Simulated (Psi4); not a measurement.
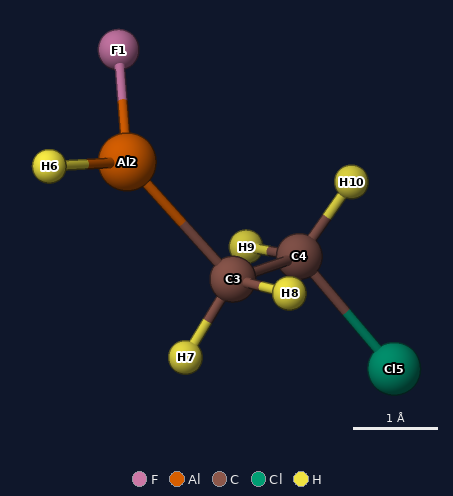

Fig. 1: The structure (ball-and-stick view, seen at a tilt; atoms are numbered from 1 in the order of the input). Sticks mark near contacts.

Run report: C2H5AlClF, energy and gradient calculation

- system: C2H5AlClF, SMILES [F][AlH][CH2]CCl
- method: B3LYP/aug-cc-pVDZ, RKS (Psi4 1.11)

The geometry comes from this level: PBE0-D4/def2-TZVP.

### Input file (job.in)
```
memory 1600 mb

molecule mol {
  0 1
  F     -1.799100     1.836700     0.230400
  Al    -0.786400     0.970300     1.207400
  C      0.393100    -0.340700     0.365600
  C      0.282600    -0.443800    -1.132200
  Cl     1.401400    -1.675400    -1.821100
  H     -0.843200     1.264200     2.755500
  H      0.190800    -1.314400     0.829500
  H      1.422800    -0.095700     0.655100
  H     -0.713700    -0.742700    -1.455100
  H      0.534900     0.490400    -1.632100
  symmetry c1
}

set globals {
  basis aug-cc-pVDZ
  scf_type df
  guess sap
}

energy_value = gradient("b3lyp")
print_variables()
```

Hardware: 1 thread of Intel Xeon (Sapphire Rapids), 16 GiB of memory available, shared host.

Command:
```bash
psi4 job.in job.out -n 1
```

### What the program printed
```
Psi4 1.11 release

gradient() will perform analytic gradient computation.

   => Loading Basis Set <=

    Name: AUG-CC-PVDZ
    Role: ORBITAL
    Keyword: BASIS

         ---------------------------------------------------------
                                   SCF
                              RKS Reference
                        1 Threads,   1525 MiB Core
         ---------------------------------------------------------

  ==> Geometry <==

    Molecular point group: c1
    Full point group: C1

    Geometry (in Angstrom), charge = 0, multiplicity = 1:

       Center              X                  Y                   Z               Mass
    ------------   -----------------  -----------------  -----------------  -----------------
         F           -1.820117493715     1.903321660065     0.546473934087    18.998403162730
         AL          -0.807417493715     1.036921660065     1.523473934087    26.981538530000
         C            0.372082506285    -0.274078339935     0.681673934087    12.000000000000
         C            0.261582506285    -0.377178339935    -0.816126065913    12.000000000000
         CL           1.380382506285    -1.608778339935    -1.505026065913    34.968852682000
         H           -0.864217493715     1.330821660065     3.071573934087     1.007825032230
         H            0.169782506285    -1.247778339935     1.145573934087     1.007825032230
         H            1.401782506285    -0.029078339935     0.971173934087     1.007825032230
         H           -0.734717493715    -0.676078339935    -1.139026065913     1.007825032230
         H            0.513882506285     0.557021660065    -1.316026065913     1.007825032230

  Running in c1 symmetry.

  Rotational constants: A =      0.33442  B =      0.03535  C =      0.03235 [cm^-1]
  Rotational constants: A =  10025.59607  B =   1059.74327  C =    969.82443 [MHz]
  Nuclear repulsion =  251.605844564933165

  Charge       = 0
  Multiplicity = 1
  Electrons    = 56
  Nalpha       = 28
  Nbeta        = 28

  ==> Algorithm <==

  SCF Algorithm Type is DF.
  DIIS enabled.
  MOM disabled.
  Fractional occupation disabled.
  Guess Type is SAP.
  Energy threshold   = 1.00e-08
  Density threshold  = 1.00e-08
  Integral threshold = 1.00e-12

  ==> Primary Basis <==

  Basis Set: AUG-CC-PVDZ
    Blend: AUG-CC-PVDZ
    Number of shells: 74
    Number of basis functions: 168
    Number of Cartesian functions: 178
    Spherical Harmonics?: true
    Max angular momentum: 2

  ==> DFT Potential <==

   => LibXC <=

    Version 7.1.2

   => Composite Functional: B3LYP <=

    B3LYP Hyb-GGA Exchange-Correlation Functional

    Deriv               =              1
    GGA                 =           TRUE
    Meta                =          FALSE

    Exchange Hybrid     =           TRUE
    MP2 Hybrid          =          FALSE

   => Exchange Functionals <=

    0.0800   Slater exchange
    0.7200         Becke 88

   => Exact (HF) Exchange <=

    0.2000               HF

   => Correlation Functionals <=

    0.1900   Vosko, Wilk & Nusair (VWN5_RPA)
    0.8100   Lee, Yang & Parr

   => LibXC Density Thresholds  <==

    XC_HYB_GGA_XC_B3LYP:  1.00E-15

   => Molecular Quadrature <=

    Radial Scheme          =       TREUTLER
    Pruning Scheme         =           NONE
    Nuclear Scheme         =       TREUTLER

    Blocking Scheme        =         OCTREE
    BS radius alpha        =              1
    Pruning alpha          =              1
    Radial Points          =             75
    Spherical Points       =            302
    Total Points           =         216592
    Total Blocks           =           1675
    Max Points             =            256
    Max Functions          =            168
    Weights Tolerance      =       1.00E-15

   => Loading Basis Set <=

    Name: (AUG-CC-PVDZ AUX)
    Role: JKFIT
    Keyword: DF_BASIS_SCF

  ==> Integral Setup <==

  DFHelper Memory: AOs need 0.148 GiB; user supplied 0.184 GiB.
  SCF_SUBTYPE=INCORE selected. In-core MEM_DF algorithm will be used.
  Using in-core AOs.

  ==> MemDFJK: Density-Fitted J/K Matrices <==

    J tasked:                   Yes
    K tasked:                   Yes
    wK tasked:                   No
    Memory [MiB]:               188
    Algorithm:                 Core
    Schwarz Cutoff:           1E-12
    Mask sparsity (%):       1.3960
    Fitting Condition:        1E-10

   => Auxiliary Basis Set <=

  Basis Set: (AUG-CC-PVDZ AUX)
    Blend: AUG-CC-PVDZ-JKFIT
    Number of shells: 224
    Number of basis functions: 674
    Number of Cartesian functions: 778
    Spherical Harmonics?: true
    Max angular momentum: 3

  Cached 100.0% of DFT collocation blocks in 0.933 [GiB].

  Minimum eigenvalue in the overlap matrix is 5.6136303688E-05.
  Reciprocal condition number of the overlap matrix is 4.6106552599E-06.
    Using symmetric orthogonalization.

  ==> Pre-Iterations <==

  ==> SAP guess <==

   => Molecular Quadrature <=

    Radial Scheme          =       TREUTLER
    Pruning Scheme         =           NONE
    Nuclear Scheme         =       TREUTLER

    Blocking Scheme        =         OCTREE
    BS radius alpha        =              1
    Pruning alpha          =              1
    Radial Points          =             75
    Spherical Points       =            302
    Total Points           =         216592
    Total Blocks           =           1675
    Max Points             =            256
    Max Functions          =            168
    Weights Tolerance      =       1.00E-15

   -------------------------------------------------------
    Irrep   Nso     Nmo     Nalpha   Nbeta   Ndocc  Nsocc
   -------------------------------------------------------
     A        168     168      28      28      28       0
   -------------------------------------------------------
    Total     168     168      28      28      28       0
   -------------------------------------------------------

  ==> Iterations <==

                           Total Energy        Delta E     RMS |[F,P]|

   @DF-RKS iter   1:  -876.14501392975387   -8.76145e+02   1.88650e-02 ADIIS/DIIS
   @DF-RKS iter   2:  -847.09899564339207    2.90460e+01   2.46124e-02 ADIIS/DIIS
   @DF-RKS iter   3:  -874.76727525431681   -2.76683e+01   1.32207e-02 ADIIS/DIIS
   @DF-RKS iter   4:  -877.92823437300535   -3.16096e+00   1.13656e-02 ADIIS/DIIS
   @DF-RKS iter   5:  -881.58299374449552   -3.65476e+00   3.77783e-03 ADIIS/DIIS
   @DF-RKS iter   6:  -881.76399788887647   -1.81004e-01   2.01400e-03 ADIIS/DIIS
   @DF-RKS iter   7:  -881.81815168151161   -5.41538e-02   8.28079e-04 ADIIS/DIIS
   @DF-RKS iter   8:  -881.82944053533015   -1.12889e-02   2.07059e-04 ADIIS/DIIS
   @DF-RKS iter   9:  -881.82976262171053   -3.22086e-04   1.83065e-04 ADIIS/DIIS
   @DF-RKS iter  10:  -881.83016468266078   -4.02061e-04   4.19418e-05 DIIS
   @DF-RKS iter  11:  -881.83019885026374   -3.41676e-05   8.79989e-06 DIIS
   @DF-RKS iter  12:  -881.83020003214688   -1.18188e-06   1.53169e-06 DIIS
   @DF-RKS iter  13:  -881.83020007072423   -3.85774e-08   3.44889e-07 DIIS
   @DF-RKS iter  14:  -881.83020007307266   -2.34843e-09   8.42343e-08 DIIS
   @DF-RKS iter  15:  -881.83020007319283   -1.20167e-10   1.11436e-08 DIIS
   @DF-RKS iter  16:  -881.83020007319396   -1.13687e-12   2.32980e-09 DIIS
  Energy and wave function converged.

  ==> Post-Iterations <==

   Electrons on quadrature grid:
      Ntotal   =   56.0000573047 ; deviation = 5.730e-05

    Orbital Energies [Eh]
    ---------------------

    Doubly Occupied:

       1A   -101.533286     2A    -56.089602     3A    -24.681505
       4A    -10.252412     5A    -10.191392     6A     -9.450823
       7A     -7.212956     8A     -7.203708     9A     -7.203659
      10A     -4.172246    11A     -2.729808    12A     -2.724273
      13A     -2.721133    14A     -1.158765    15A     -0.862049
      16A     -0.746203    17A     -0.626057    18A     -0.487389
      19A     -0.479905    20A     -0.437971    21A     -0.428108
      22A     -0.419089    23A     -0.413915    24A     -0.388248
      25A     -0.369993    26A     -0.317593    27A     -0.298469
      28A     -0.289677

    Virtual:

      29A     -0.056426    30A     -0.031491    31A     -0.006945
      32A      0.003744    33A      0.009634    34A      0.015669
      35A      0.019873    36A      0.033491    37A      0.037603
      38A      0.040345    39A      0.040655    40A      0.055584
      41A      0.063526    42A      0.074782    43A      0.089901
      44A      0.093437    45A      0.097038    46A      0.104814
      47A      0.107255    48A      0.116360    49A      0.123120
      50A      0.127659    51A      0.130187    52A      0.140273
      53A      0.141492    54A      0.144505    55A      0.159438
      56A      0.164295    57A      0.170139    58A      0.202189
      59A      0.214121    60A      0.221475    61A      0.226793
      62A      0.240182    63A      0.255211    64A      0.257882
      65A      0.260970    66A      0.277767    67A      0.280461
      68A      0.296990    69A      0.301370    70A      0.317213
      71A      0.322448    72A      0.330350    73A      0.342728
      74A      0.349684    75A      0.349981    76A      0.364701
      77A      0.368598    78A      0.372357    79A      0.386329
      80A      0.400039    81A      0.416784    82A      0.421465
      83A      0.433858    84A      0.452611    85A      0.466855
      86A      0.475217    87A      0.488649    88A      0.493157
      89A      0.514838    90A      0.529878    91A      0.548683
      92A      0.570959    93A      0.584933    94A      0.587647
      95A      0.590814    96A      0.599328    97A      0.600803
      98A      0.645658    99A      0.660807   100A      0.667687
     101A      0.704667   102A      0.720218   103A      0.727356
     104A      0.753893   105A      0.772772   106A      0.773195
     107A      0.806185   108A      0.833526   109A      0.873429
     110A      0.882104   111A      0.891810   112A      0.924009
     113A      0.950796   114A      0.975296   115A      0.996021
     116A      1.084242   117A      1.107171   118A      1.193678
     119A      1.198686   120A      1.200596   121A      1.214523
     122A      1.224636   123A      1.239092   124A      1.251170
     125A      1.264173   126A      1.312019   127A      1.325900
     128A      1.348511   129A      1.354095   130A      1.430267
     131A      1.465657   132A      1.521188   133A      1.550853
     134A      1.594222   135A      1.612589   136A      1.662694
     137A      1.670915   138A      1.705459   139A      1.714643
     140A      1.733150   141A      1.736270   142A      1.757599
     143A      1.795808   144A      1.818303   145A      1.867135
     146A      1.902174   147A      1.911731   148A      1.949595
     149A      1.971108   150A      2.002566   151A      2.037645
     152A      2.072768   153A      2.134958   154A      2.259843
     155A      2.289983   156A      2.295960   157A      2.324533
     158A      2.534984   159A      2.576461   160A      2.583260
     161A      2.671770   162A      2.744301   163A      2.763504
     164A      4.471463   165A      4.496452   166A      4.559889
     167A      4.619774   168A      4.643758

    Final Occupation by Irrep:
              A
    DOCC [    28 ]
    NA   [    28 ]
    NB   [    28 ]

  @DF-RKS Final Energy:  -881.83020007319396

   => Energetics <=

    Nuclear Repulsion Energy =            251.6058445649331645
    One-Electron Energy =               -1718.6830128369251725
    Two-Electron Energy =                 641.8615530918117429
    DFT Exchange-Correlation Energy =     -56.6145848930138413
    Empirical Dispersion Energy =           0.0000000000000000
    VV10 Nonlocal Energy =                  0.0000000000000000
    Total Energy =                       -881.8302000731939643

Computation Completed

Properties will be evaluated at   0.000000,   0.000000,   0.000000 [a0]

Properties computed using the SCF density matrix

 Multipole Moments:

 ------------------------------------------------------------------------------------
     Multipole            Electronic (a.u.)      Nuclear  (a.u.)        Total (a.u.)
 ------------------------------------------------------------------------------------

 L = 1.  Multiply by 2.5417464519 to convert [e a0] to [Debye]
 Dipole X            :         -1.7109667            1.6582731           -0.0526936
 Dipole Y            :          1.5018636           -1.3454605            0.1564031
 Dipole Z            :         -1.3297468            2.0116896            0.6819428
 Magnitude           :                                                    0.7016299

 ------------------------------------------------------------------------------------

	total time  =         21 seconds =       0.35 minutes

         ------------------------------------------------------------
                                   SCF GRAD
         ------------------------------------------------------------

  ==> Geometry <==

    Molecular point group: c1
    Full point group: C1

    Geometry (in Angstrom), charge = 0, multiplicity = 1:

       Center              X                  Y                   Z               Mass
    ------------   -----------------  -----------------  -----------------  -----------------
         F           -1.820117493715     1.903321660065     0.546473934087    18.998403162730
         AL          -0.807417493715     1.036921660065     1.523473934087    26.981538530000
         C            0.372082506285    -0.274078339935     0.681673934087    12.000000000000
         C            0.261582506285    -0.377178339935    -0.816126065913    12.000000000000
         CL           1.380382506285    -1.608778339935    -1.505026065913    34.968852682000
         H           -0.864217493715     1.330821660065     3.071573934087     1.007825032230
         H            0.169782506285    -1.247778339935     1.145573934087     1.007825032230
         H            1.401782506285    -0.029078339935     0.971173934087     1.007825032230
         H           -0.734717493715    -0.676078339935    -1.139026065913     1.007825032230
         H            0.513882506285     0.557021660065    -1.316026065913     1.007825032230

  Nuclear repulsion =  251.605844564933165

  ==> Basis Set <==

  Basis Set: AUG-CC-PVDZ
    Blend: AUG-CC-PVDZ
    Number of shells: 74
    Number of basis functions: 168
    Number of Cartesian functions: 178
    Spherical Harmonics?: true
    Max angular momentum: 2

  ==> DFJKGrad: Density-Fitted SCF Gradients <==

    Gradient:                    1
    J tasked:                  Yes
    K tasked:                  Yes
    wK tasked:                  No
    Integrals threads:           1
    Memory [MiB]:             1144
    Schwarz Cutoff:          1E-12
    Fitting Condition:       1E-10

   => Auxiliary Basis Set <=

  Basis Set: (AUG-CC-PVDZ AUX)
    Blend: AUG-CC-PVDZ-JKFIT
    Number of shells: 224
    Number of basis functions: 674
    Number of Cartesian functions: 778
    Spherical Harmonics?: true
    Max angular momentum: 3

  ==> DFT Potential <==

   => LibXC <=

    Version 7.1.2

   => Composite Functional: B3LYP <=

    B3LYP Hyb-GGA Exchange-Correlation Functional

    Deriv               =              1
    GGA                 =           TRUE
    Meta                =          FALSE

    Exchange Hybrid     =           TRUE
    MP2 Hybrid          =          FALSE

   => Exchange Functionals <=

    0.0800   Slater exchange
    0.7200         Becke 88

   => Exact (HF) Exchange <=

    0.2000               HF

   => Correlation Functionals <=

    0.1900   Vosko, Wilk & Nusair (VWN5_RPA)
    0.8100   Lee, Yang & Parr

   => LibXC Density Thresholds  <==

    XC_HYB_GGA_XC_B3LYP:  1.00E-15

   => Molecular Quadrature <=

    Radial Scheme          =       TREUTLER
    Pruning Scheme         =           NONE
    Nuclear Scheme         =       TREUTLER

    Blocking Scheme        =         OCTREE
    BS radius alpha        =              1
    Pruning alpha          =              1
    Radial Points          =             75
    Spherical Points       =            302
    Total Points           =         216592
    Total Blocks           =           1675
    Max Points             =            256
    Max Functions          =            168
    Weights Tolerance      =       1.00E-15

  -Total Gradient:
     Atom            X                  Y                   Z
    ------   -----------------  -----------------  -----------------
       1        0.011433860588    -0.009703867208     0.011558377349
       2       -0.008517930369     0.006349574524    -0.013877414930
       3       -0.000178538486    -0.000062162585    -0.001791723080
       4        0.005902923840    -0.006127943019    -0.001083857214
       5       -0.008845813579     0.009819794967     0.006047978024
       6        0.000348588636    -0.000421174582    -0.000676036782
       7        0.000821939154     0.003771081591    -0.001775366701
       8       -0.003963352129    -0.000999522296    -0.001098354292
       9        0.003845341709     0.001217134599     0.001150626950
      10       -0.001047465284    -0.003611655670     0.001839409958

	total time  =          4 seconds =       0.07 minutes

  Variable Map:
  ----------------------------------------------------------------------------
  "CURRENT ENERGY"              =>    -881.830200073194
  "CURRENT REFERENCE ENERGY"    =>    -881.830200073194
  "DD SOLVATION ENERGY"         =>       0.000000000000
  "DFT FUNCTIONAL TOTAL ENERGY" =>    -881.830200073194
  "DFT TOTAL ENERGY"            =>    -881.830200073194
  "DFT VV10 ENERGY"             =>       0.000000000000
  "DFT XC ENERGY"               =>     -56.614584893014
  "GRID ELECTRONS ALPHA"        =>      28.000028652326
  "GRID ELECTRONS BETA"         =>      28.000028652326
  "GRID ELECTRONS TOTAL"        =>      56.000057304651
  "NUCLEAR REPULSION ENERGY"    =>     251.605844564933
  "ONE-ELECTRON ENERGY"         =>   -1718.683012836925
  "PCM POLARIZATION ENERGY"     =>       0.000000000000
  "PE ENERGY"                   =>       0.000000000000
  "SCF ITERATION ENERGY"        =>    -881.830200073194
  "SCF ITERATIONS"              =>      16.000000000000
  "SCF TOTAL ENERGY"            =>    -881.830200073194
  "TWO-ELECTRON ENERGY"         =>     641.861553091812
  "XC GRID RADIAL POINTS"       =>      75.000000000000
  "XC GRID SPHERICAL POINTS"    =>     302.000000000000
  "XC GRID TOTAL POINTS"        =>  216592.000000000000

  Array Variable Map:
  ----------------------------------------------------------------------------
  "CURRENT DIPOLE"              =>      -0.052693584249 ... 0.681942805872 1 by 3
  "CURRENT GRADIENT"            =>       0.011433860588 ... 0.001839409958 10 by 3
  "DFT TOTAL GRADIENT"          =>       0.011433860588 ... 0.001839409958 10 by 3
  "SCF DIPOLE"                  =>      -0.052693584249 ... 0.681942805872 1 by 3
  "SCF TOTAL ENERGIES"          =>    -876.145013929754 ... -881.830200073194 1 by 16
  "SCF TOTAL GRADIENT"          =>       0.011433860588 ... 0.001839409958 10 by 3

    Psi4 run time: 0:00:25.71
```

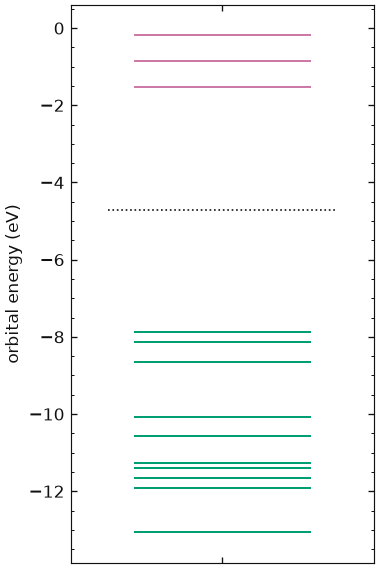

Fig. 2: Orbital energies near the frontier; the dotted line parts filled from empty levels, and levels within 0.02 eV of each other stand side by side. Highest filled −7.88 eV, lowest empty −1.54 eV, 6.34 eV apart.

### Summary

| quantity | value |
| --- | --- |
| outcome | converged |
| total energy | −881.830200 hartree |
| basis functions | 168 |
| largest force | 0.974 eV/Å |
| HOMO | −7.88 eV |
| LUMO | −1.54 eV |
| dipole moment | 1.78 D |
| wall time | 27 s |
| peak memory | 1.3 GiB |
